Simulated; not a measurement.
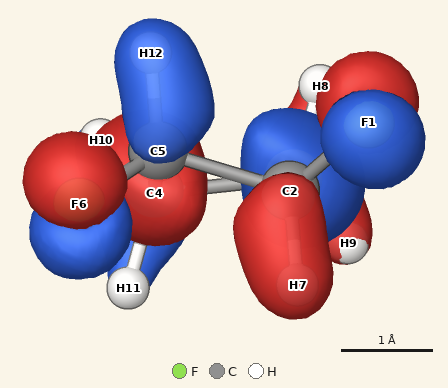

Figure 1: C4H6F2. The HOMO−1 at ±0.15 Å⁻³ᐟ² (red and blue are the two phases), seen from one side.

Geometry: PBE0-D4/def2-TZVP.

These are results of RKS PBE0-D4/def2-TZVPP, not measurements.

The calculation's input:

```
crystal:
  periodic: [false, false, false]
  atoms:
    - {symbol: F, position_ang: [-1.565696, 1.327919, 0.920961]}
    - {symbol: C, position_ang: [-0.357199, 0.779259, 0.582893]}
    - {symbol: C, position_ang: [-0.030528, 0.621740, -0.903833]}
    - {symbol: C, position_ang: [0.670039, -0.703792, -0.532324]}
    - {symbol: C, position_ang: [-0.197403, -0.722431, 0.728265]}
    - {symbol: F, position_ang: [0.360996, -1.195450, 1.885951]}
    - {symbol: H, position_ang: [0.430568, 1.308684, 1.127402]}
    - {symbol: H, position_ang: [-0.943061, 0.449456, -1.476563]}
    - {symbol: H, position_ang: [0.556956, 1.404367, -1.379547]}
    - {symbol: H, position_ang: [0.587062, -1.545093, -1.217358]}
    - {symbol: H, position_ang: [1.717408, -0.547200, -0.269812]}
    - {symbol: H, position_ang: [-1.152143, -1.232460, 0.567963]}
basis:
  gaussian: {orbitals: def2-TZVPP}
hamiltonian: {xc: pbe0, dispersion: d4}
output: {orbitals: {seedname: orbitals}}
```

Run with:

```sh
dft run in.yaml --threads 4 --pin off --events-out ev --progress --plain --max-ram 10444MiB
```

**Where does this orbital lie, and at what energy?**

By Hirshfeld shares it lies mainly on F1 (about 15 %), F6 (about 15 %), C3 (about 15 %), C4 (about 15 %), C2 (about 15 %) and C5 (about 15 %). Its energy is −9.23 eV.

Timing: a run of the PBE0-D4/def2-TZVPP single point behind this (12 atoms in its input) needed 1.1 s of wall time on 4 threads of AMD EPYC 9R45. The host was shared, so the time is rough. The program was a development build.
